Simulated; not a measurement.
# I on the Au(100) surface

I atoms on one face of an Au(100) slab of four planes, one for every four atoms of the outermost plane. The atoms were relaxed with PBE with D3(BJ) dispersion. Deeper planes are drawn paler.

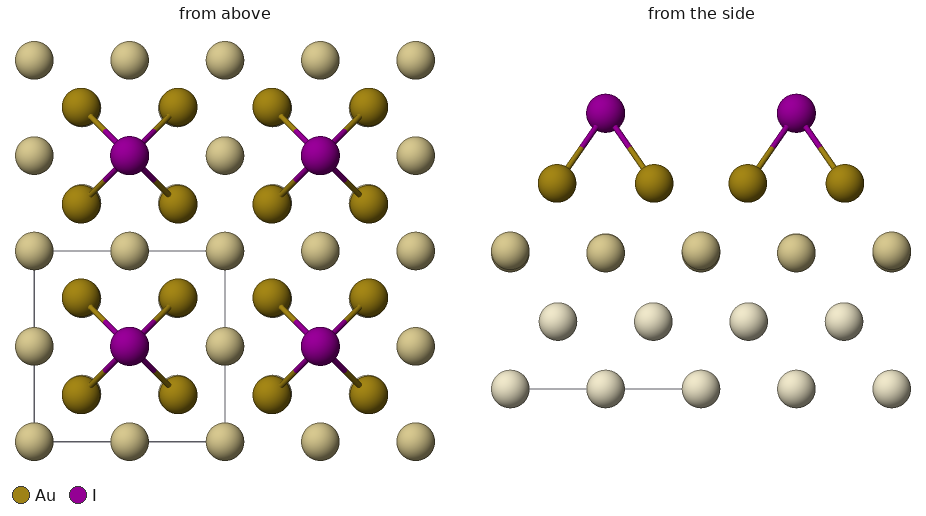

Each I sits in a hollow between four atoms, 2.12 Å above the outermost plane of Au, with I–Au distances of 2.97 Å. Whether another site would be lower in energy isn't told by this run.

Run time: 48 s on 8 threads of Intel Xeon 6975P-C (Granite Rapids), shared host (relaxation of atoms and DOS, PBE-D3(BJ), Au16I, 17 atoms, k-mesh 5×5×1, cutoff 420 eV).
